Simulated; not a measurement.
**Sensitivity of the G0W0 gap of BP (honeycomb monolayer)**

Aim: change settings of a G0W0 run on BP (honeycomb monolayer) and see what moves.

Main program and level: unnamed code; G0W0 on PBE, plane waves, PAW; PAW set soft_1.

In doubt: GW ran without a cut-off Coulomb interaction for the vacuum (step 4), so the values of those runs are not to be relied on.

### Step 1. The structure

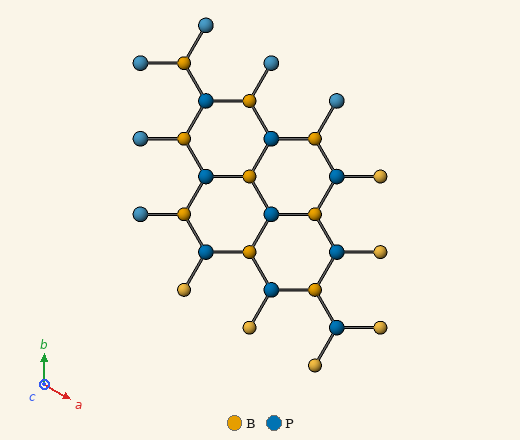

The cell as given, from above (boron orange, phosphorus blue). 3×3×1 cells are drawn. Some periodic images of atoms are drawn too.

The cell holds 2 atoms: 1 B and 1 P. Its edges and angles: a = 3.213 Å, b = 3.213 Å, c = 23.200 Å, α = 90.0°, β = 90.0°, γ = 120.0°. Vacuum lies along c.

The structure was relaxed with PBE. The runs that relaxed it are not among those shown. The Coulomb interaction is cut off across the vacuum.

### Step 2. The base run: 3×3×1 mesh, 186 empty bands, screening to 54 eV, PAW set soft_1 files

Now the one-shot GW correction: screening in the RPA, then the self-energy of the levels asked for. This step takes PAW set soft_1 files.

The input, input.yaml:

```yaml
crystal:
  lattice:
    - [3.2134492997, 0.0, 0.0]
    - [-1.6067246498, 2.7829287273, 0.0]
    - [0.0, 0.0, 23.2]
  atoms:
    - { symbol: B, position: [0.3333333333, 0.6666666667, 0.4999992744] }
    - { symbol: P, position: [0.6666666667, 0.3333333333, 0.5000007256] }
  periodic: [true, true, false]
kpoints:
  mp_grid: { grid: [3, 3, 1] }
hamiltonian:
  xc: pbe
  pseudopotentials: { kind: paw, paw: { folder: soft_1 } }
scf:
  occupations: { method: fixed }
gw:
  n_empty_bands: 186
  ecut_chi: 54.0
  qp_bands: [v2, c2]
  qp_kpoints: band_edges
  screening: { model: contour_deformation }
```

Command:

```bash
dft run input.yaml --threads 4 --pin off --max-ram 17510MiB --backend cpu --events-out ev --progress --plain --runs-dir out
```

Numbers of over 12 decimals in the logs are rounded to 6 here.

Log:

```text
Warning: the atoms were moved onto the symmetric positions of the space group found under crystal.symmetry.tolerance 1.0e-5 (fractional; no operation is sought that the atoms, as they stand in a round, miss by more than twice it, and no atom is moved by as much as it), and the run uses the moved positions. Before a round's move an operation carried an atom to 3.37e-5 Å from where it should land, the largest such dist [...]
Engine: dft, aarch64-unknown-linux-gnu
Pseudopotentials: kind: paw
Pseudopotential: B, paw, valence charge 3, recommended cutoff 420 eV (normal), soft_1/B.paw
Pseudopotential: P, paw, valence charge 5, recommended cutoff 420 eV (normal), soft_1/P.paw
Functional definition: PBE
  parameter kappa = 0.804
  parameter beta = 0.066725
  exchange = pbe_x(kappa = kappa, mu = beta*pi^2/3)
  correlation = pbe_c(beta = beta)
Crystal: 2 atoms, lattice volume = 207.473 Å³
Basis set: ecut = 420 eV, 4085 PW (Γ)
Bands: 8, of which v1, the nominal top of the filled ones, is band 4 counted from 1 (3 counted from 0)
Symmetry: 12 space group operations
Space group: P-6m2 (ITA 187), of the structure as read, at distance tolerance 5.9e-5 Å
k-points: 3 of 9 (time reversal used)
Non-local potential: B, projectors of the file, l = 0: 2, l = 1: 2, l = 2: 1
Non-local potential: P, projectors of the file, l = 0: 2, l = 1: 2, l = 2: 1
PAW form: soft (Blöchl's): semilocal exchange-correlation on the pseudo side does not see the compensation charge
PAW one-centre angular grid: B, 110 points (default); XC on 64 Gauss nodes
PAW one-centre angular grid: P, 110 points (default); XC on 64 Gauss nodes
Initial density: superposition of atomic densities (neutral atoms: chi_scale 0, normalization atom)
Initial wavefunctions: pseudopotential atomic-orbital guess
Functional: x = pbe(κ = 0.804, μ = 0.219515), c = pbe(β = 0.066725)
SCF iter   1: F=—  HF=-912.093405 eV  |F-HF|=—  |Δ(HF+E_count)|=         —  Δρ=3.01e-2  dr2=2.05e0  ethr=3.10e-3  ⟨swp⟩=7.3  Hψ=221  notcnv=0  defer=6
preconditioner: auto → none  [insulator: Δε(μ)=0.038 eV  Ē_g=11.856 eV  n_scr=10 (ndim 8)  ℏωp=7.3 eV  f_vac=0.766  ε∞_Penn≈1.4]
SCF iter   2: F=—  HF=-911.405145 eV  |F-HF|=—  |Δ(HF+E_count)|=   6.88e-1  Δρ=1.12e-2  dr2=1.85e-1  ethr=3.10e-3  ⟨swp⟩=3.3  Hψ=80  notcnv=0  defer=5
SCF iter   3: F=—  HF=-911.363386 eV  |F-HF|=—  |Δ(HF+E_count)|=   4.18e-2  Δρ=3.95e-3  dr2=2.08e-2  ethr=2.32e-3  ⟨swp⟩=3.0  Hψ=52  notcnv=0  defer=5
SCF iter   4: F=—  HF=-911.360278 eV  |F-HF|=—  |Δ(HF+E_count)|=   3.11e-3  Δρ=9.34e-4  dr2=1.12e-3  ethr=2.60e-4  ⟨swp⟩=3.0  Hψ=48  notcnv=0  defer=5
SCF iter   5: F=—  HF=-911.360325 eV  |F-HF|=—  |Δ(HF+E_count)|=   4.77e-5  Δρ=6.14e-5  dr2=3.59e-6  ethr=1.40e-5  ⟨swp⟩=3.0  Hψ=45  notcnv=0  defer=6
SCF iter   6: F=—  HF=-911.360333 eV  |F-HF|=—  |Δ(HF+E_count)|=   7.60e-6  Δρ=1.38e-5  dr2=2.16e-7  ethr=4.49e-8  ⟨swp⟩=3.0  Hψ=46  notcnv=0  defer=5
SCF iter   7: F=-911.360333 eV  HF=-911.360333 eV  |F-HF|=7.93e-10  |Δ(HF+E_count)|=   1.43e-7  Δρ=2.67e-6  dr2=1.09e-8  ethr=1.25e-9  ⟨swp⟩=11.0  Hψ=193  notcnv=0
SCF 1 converged in 7 iterations: F = -911.360333 eV  dr2 = 1.09e-8
[...]
NSCF: frozen V_eff on 3 k-points
G₀W₀ screening: q 1/3
[... further progress lines ...]
NSCF: frozen V_eff on 1 k-points
SCF converged after 7 iterations
Free energy (F): -911.360333 eV
Harris-Foulkes:  -911.360333 eV  (|F-HF|=7.93e-10)
Internal energy: -911.360333 eV  (E = F + TS)
E sigma→0 (E₀):  -911.360333 eV
Fermi energy:    -5.041187 eV
--- Per-component energies (eV) ---
  E_band       = -88.584849
  E_kinetic    = 118.441645
  E_local      = -3425.215063  (includes V_loc(G=0)·N_el)
  E_nonlocal   = 40.530578
  E_hartree    = 1643.311189
  E_xc         = -105.121175
  E_vxc        = -98.652341  (∫ρ·V_xc dr)
  E_paw        = -636.418828  (= ΣΔE_a)
  E_vpaw       = -10.312309  (= ΣTr[D̂ρ^β])
  E_aug_tail   = 0.000006  (compensation charges beyond the density's cutoff)
  E_ewald      = 1453.111316
  E_smearing   = -0.000000  (= −TS)
  E_closure    = -0.000000  (closes the sum)
  Σ components = -911.360333   (vs F -911.360333, Δ=0.00e0)
--- Band table (eV) ---
  k-point 0: bands = ["-18.7690", "-9.2391", "-6.7728", "-6.7728", "-1.3642 (-1.3643°)", "-0.4540", "-0.4540", "-0.2391"]
  k-point 1: bands = ["-17.1555", "-11.5660", "-8.3888", "-7.4781", "-1.9476", "-1.5819", "0.7131", "1.8706"]
  k-point 2: bands = ["-15.3131", "-13.0454", "-11.3743", "-5.0412", "-4.2656", "1.2584", "2.1507", "3.3270"]
  ° read free of the cell's end (the report's vacuum.weakly_bound_levels)
--- G₀W₀: contour deformation, 7 samples at zero and on the imaginary axis and 1 off it, 9 q-points, 186 empty bands' worth ---
  eigenvalues of the whole cell's RPA ε∞ on this k-mesh (on a slab, of 1 + 4πα/V) = 1.1064, 28.5563, 28.5563; static W/v taken at q = 0 is 0.285296
  gw.qp_kpoints: band_edges: 3 of 3 stored k-points solved, in 1 pass; an edge of the gap read off the rows below is read off those points alone
  `?` marks the rows in doubt; gw_qp.tsv's column doubts and the gw_qp event give each row's grounds
    ik  band        ε_KS         Σx   Σc(E_QP)       V_xc       Z   E_QP_lin       E_QP  E_QP is
     0     3     -6.7728   -18.1949     3.1793   -15.1354  0.6219    -6.6542    -6.6531  root
     0     4     -6.7728   -18.1949     3.1793   -15.1354  0.6219    -6.6542    -6.6531  root
     0     5     -1.3642    -1.7636    -2.7583    -4.2415  0.6873    -1.6369    -1.6446  root
     0     6     -0.4540    -7.4413    -5.2848   -13.2011  0.6155     0.0459     0.0209  root
     1     3     -8.3888   -18.2125     3.5914   -14.6743  0.6066    -8.3358    -8.3356  root
     1     4     -7.4781   -13.8822     2.4981   -11.3777  0.5905    -7.4845    -7.4845  root ?
     1     5     -1.9476    -7.4014    -4.9431   -12.7235  0.6288    -1.5542    -1.5686  root
     1     6     -1.5819    -6.7349    -4.7479   -11.6628  0.5925    -1.3980    -1.4018  root ?
     2     3    -11.3743   -17.4581     4.2930   -13.2094  0.5337   -11.3302   -11.3299  root ?
     2     4     -5.0412   -14.4534     1.7679   -12.7473  0.6241    -4.9797    -4.9793  root
     2     5     -4.2656    -6.5862    -4.1542   -10.9250  0.6257    -4.0780    -4.0810  root
     2     6      1.2584    -3.3933    -4.4458    -7.7351  0.6092     1.1556     1.1544  root
```

Wall time 6.9 s (4 threads of Arm Neoverse V1, shared host); peak memory 0.87 GiB; 24 s of CPU time.

Reading the cycles: dr2 is the Hartree energy of the density residual (eV), the measure of convergence; HF is the Harris–Foulkes estimate of the energy, which meets the free energy F at convergence.

Numbers from this step:

| Item | Value |
| --- | --- |
| bands summed | 190 |
| plane waves in the screening matrix | 165 |
| q-points in the mesh | 9 |
| G0W0 gap on the mesh | 0.8984 eV |
| k of the valence top | 0.3333, 0.3333, 0 |
| k of the conduction bottom | 0.3333, 0.3333, 0 |
| starting gap on the mesh | 0.7756 eV |
| Z at the valence top | 0.6241 |
| Z at the conduction bottom | 0.6257 |
| least direct G0W0 gap on the computed points | 0.8984 eV |

The gap on the mesh goes from 0.78 eV to 0.90 eV, a correction of +0.12 eV. Between the two edge states, bare exchange in place of the xc potential would open the gap by 6.04 eV, and correlation takes back 5.92 eV.

### Step 3. Variant: taller cell

The cell differs from the one that the last finished run ended in (c 23.200 → 35.200 Å).

input.yaml, the sections that differ from step 2:

```yaml
crystal:
  lattice:
    - [3.2134492997, 0.0, 0.0]
    - [-1.6067246498, 2.7829287273, 0.0]
    - [0.0, 0.0, 35.2]
  atoms:
    - { symbol: B, position: [0.3333333333, 0.6666666667, 0.4999995218] }
    - { symbol: P, position: [0.6666666667, 0.3333333333, 0.5000004782] }
  periodic: [true, true, false]
gw:
  n_empty_bands: 283
  ecut_chi: 54.0
  qp_bands: [v2, c2]
  qp_kpoints: band_edges
  screening: { model: contour_deformation }
# kpoints, hamiltonian, scf: as in step 2
```

Log:

```text
[...]
Crystal: 2 atoms, lattice volume = 314.787 Å³
Basis set: ecut = 420 eV, 6285 PW (Γ)
Bands: 8, of which v1, the nominal top of the filled ones, is band 4 counted from 1 (3 counted from 0)
[... 1 set-up line as in the run before ...]
[...]
k-points: 3 of 9 (time reversal used)
[...]
SCF iter   1: F=—  HF=-912.093365 eV  |F-HF|=—  |Δ(HF+E_count)|=         —  Δρ=2.44e-2  dr2=2.04e0  ethr=3.10e-3  ⟨swp⟩=7.3  Hψ=223  notcnv=0  defer=6
[...]
SCF iter   7: F=-911.360324 eV  HF=-911.360324 eV  |F-HF|=4.12e-10  |Δ(HF+E_count)|=   4.73e-8  Δρ=1.85e-6  dr2=1.19e-8  ethr=1.25e-9  ⟨swp⟩=11.3  Hψ=201  notcnv=0
SCF 1 converged in 7 iterations: F = -911.360324 eV  dr2 = 1.19e-8
[...]
NSCF: frozen V_eff on 3 k-points
G₀W₀ screening: q 1/3
[... further progress lines ...]
[...]
SCF converged after 7 iterations
Free energy (F): -911.360324 eV
[...]
Internal energy: -911.360324 eV  (E = F + TS)
E sigma→0 (E₀):  -911.360324 eV
Fermi energy:    -5.041384 eV
[...]
--- Band table (eV) ---
[...]
° read free of the cell's end (the report's vacuum.weakly_bound_levels)
[...]
bands read: the sum over 287 bands ends inside a degenerate multiplet in 1 slot, whose members it reads at an even weight; the widest, k=0: bands 287 to 288 (counted from 1) at 1/2 each
[...]
0     3     -6.7731   -18.1949     3.1778   -15.1354  0.6218    -6.6560    -6.6548  root
     0     4     -6.7731   -18.1949     3.1778   -15.1354  0.6218    -6.6560    -6.6548  root
     0     5     -1.3641    -1.7634    -2.7599    -4.2405  0.6872    -1.6391    -1.6469  root
     0     6     -0.4543    -7.4414    -5.2878   -13.2011  0.6154     0.0424     0.0177  root
     1     3     -8.3890   -18.2125     3.5896   -14.6743  0.6065    -8.3378    -8.3376  root
     1     4     -7.4783   -13.8822     2.4941   -11.3777  0.5905    -7.4886    -7.4886  root ?
     1     5     -1.9478    -7.4014    -4.9457   -12.7235  0.6288    -1.5573    -1.5714  root
     1     6     -1.5820    -6.7349    -4.7525   -11.6628  0.5925    -1.4032    -1.4068  root ?
     2     3    -11.3745   -17.4581     4.2915   -13.2094  0.5336   -11.3319   -11.3317  root ?
     2     4     -5.0414   -14.4534     1.7631   -12.7473  0.6240    -4.9846    -4.9844  root
     2     5     -4.2658    -6.5862    -4.1593   -10.9251  0.6256    -4.0834    -4.0863  root
     2     6      1.2582    -3.3933    -4.4493    -7.7351  0.6091     1.1521     1.1508  root
```

Wall time 20 s (4 threads); peak memory 1.7 GiB; 73 s of CPU time.

The G0W0 gap on the mesh is 0.898 eV.

Against the base:

```tsv
setting	base	variant
empty bands	186	283
cell height (Å)	23.2	35.2
```

```tsv
quantity	variant	base
starting gap on the mesh	0.776	0.776
G0W0 gap on the mesh	0.898	0.898
least direct G0W0 gap on the computed points	0.898	0.898
Z at the valence top	0.624	0.624
Z at the conduction bottom	0.626	0.626
```

### Step 4. Variant: repeated sheets, Coulomb interaction not cut

The cell differs from the one that the last finished run ended in (c 35.200 → 8.000 Å).

input.yaml, the sections that differ from step 3:

```yaml
crystal:
  lattice:
    - [3.2134492997, 0.0, 0.0]
    - [-1.6067246498, 2.7829287273, 0.0]
    - [0.0, 0.0, 8.0]
  atoms:
    - { symbol: B, position: [0.3333333333, 0.6666666667, 0.4999978958] }
    - { symbol: P, position: [0.6666666667, 0.3333333333, 0.5000021042] }
  periodic: [true, true, true]
gw:
  n_empty_bands: 64
  ecut_chi: 54.0
  qp_bands: [v2, c2]
  qp_kpoints: band_edges
  screening: { model: contour_deformation }
# kpoints, hamiltonian, scf: as in step 3
```

Log:

```text
[...]
Crystal: 2 atoms, lattice volume = 71.542 Å³
Basis set: ecut = 420 eV, 1419 PW (Γ)
Bands: 8, of which v1, the nominal top of the filled ones, is band 4 counted from 1 (3 counted from 0)
[... 1 set-up line as in the run before ...]
[...]
k-points: 3 of 9 (time reversal used)
[...]
SCF iter   1: F=—  HF=-912.091844 eV  |F-HF|=—  |Δ(HF+E_count)|=         —  Δρ=5.12e-2  dr2=2.03e0  ethr=3.10e-3  ⟨swp⟩=5.7  Hψ=192  notcnv=0  defer=4
[...]
SCF iter   7: F=-911.356237 eV  HF=-911.356237 eV  |F-HF|=4.97e-8  |Δ(HF+E_count)|=   2.45e-7  Δρ=9.92e-6  dr2=7.66e-8  ethr=1.25e-9  ⟨swp⟩=6.7  Hψ=153  notcnv=0
SCF 1 converged in 7 iterations: F = -911.356237 eV  dr2 = 7.66e-8
[...]
G₀W₀ screening: q 1/3
[... further progress lines ...]
[...]
SCF converged after 7 iterations
Free energy (F): -911.356237 eV
[...]
Internal energy: -911.356237 eV  (E = F + TS)
E sigma→0 (E₀):  -911.356237 eV
Fermi energy:    -0.411984 eV
[...]
--- Band table (eV) ---
[...]
0     3     -2.1428   -18.2400     3.2595   -15.1351  0.6517    -1.9896    -1.9881  root
     0     4     -2.1428   -18.2400     3.2595   -15.1351  0.6517    -1.9896    -1.9881  root
     0     5      2.9561    -1.3738    -2.8935    -3.8918  0.7102     2.5924     2.5807  root
     0     6      4.1757    -7.4531    -5.2309   -13.2009  0.6448     4.7151     4.6926  root
     1     3     -3.7588   -18.2652     3.6718   -14.6741  0.6360    -3.6789    -3.6782  root
     1     4     -2.8483   -14.0833     2.6600   -11.3868  0.6167    -2.8851    -2.8848  root
     1     5      2.6813    -7.4064    -4.8994   -12.7205  0.6594     3.1088     3.0961  root
     1     6      3.0488    -6.6920    -4.7694   -11.6798  0.6197     3.2717     3.2672  root
     2     3     -6.7447   -17.5263     4.3763   -13.2090  0.5570    -6.6861    -6.6857  root ?
     2     4     -0.4120   -14.6290     1.9140   -12.7519  0.6536    -0.3752    -0.3750  root
     2     5      0.3633    -6.5343    -4.1690   -10.9295  0.6555     0.5929     0.5894  root
     2     6      5.9095    -3.3796    -4.5266    -7.8258  0.6409     5.8294     5.8291  root
```

Run time: 0.91 s. Hardware: 4 threads; peak memory 0.31 GiB.

Against the base:

```tsv
setting	base	variant
empty bands	186	64
cell height (Å)	23.2	8.0
Coulomb cut-off	across the vacuum	none
```

```tsv
quantity	variant	base
starting gap on the mesh	0.775	0.776
G0W0 gap on the mesh	0.964	0.898
least direct G0W0 gap on the computed points	0.964	0.898
Z at the valence top	0.654	0.624
Z at the conduction bottom	0.655	0.626
```

### Step 5. Summary of results

- base: 0.90 eV, 6.9 s
- taller cell: 0.90 eV, 20 s
- repeated sheets, Coulomb interaction not cut: 0.96 eV, 0.91 s

Taller cell: the gap moves by −0.0003 eV and the time by a factor of 2.8. The variant differs from the base in empty bands and cell height together, so the change can't be laid to one of them. Repeated sheets, Coulomb interaction not cut: the gap moves by +0.07 eV and the time by a factor of 0.13; such settings are too crude to quote. The variant differs from the base in empty bands, cell height and Coulomb cut-off together, so the change can't be laid to one of them. All runs here use a coarse mesh and modest cutoffs; they test settings and are not final values. Mesh or cutoff lie under what a gap needs, so these runs test behaviour and cost; their gaps are not to be quoted. The mesh in the plane is coarse for a sheet; gap and any exciton binding can still move on denser ones.

[Paths, hosts, dates, memory and timing lines, banners, echoed tables and standing remarks are left out of the program output.]

[Logs are printed without paths, hosts, clocks, repeated set-up lines and the standing remarks that a program may print on its own settings, such as how far it seeks lower states.]

[Runs of the session that timed out or met a known fault of the program may be left out.]

[Cells called generated may have been cut or substituted from an entry of the Crystallography Open Database or the Materials Project.]

[Hosts, paths, dates, database ids (printed as entryN), source tags and the programs' standing remarks are cut or masked in the printed files.]
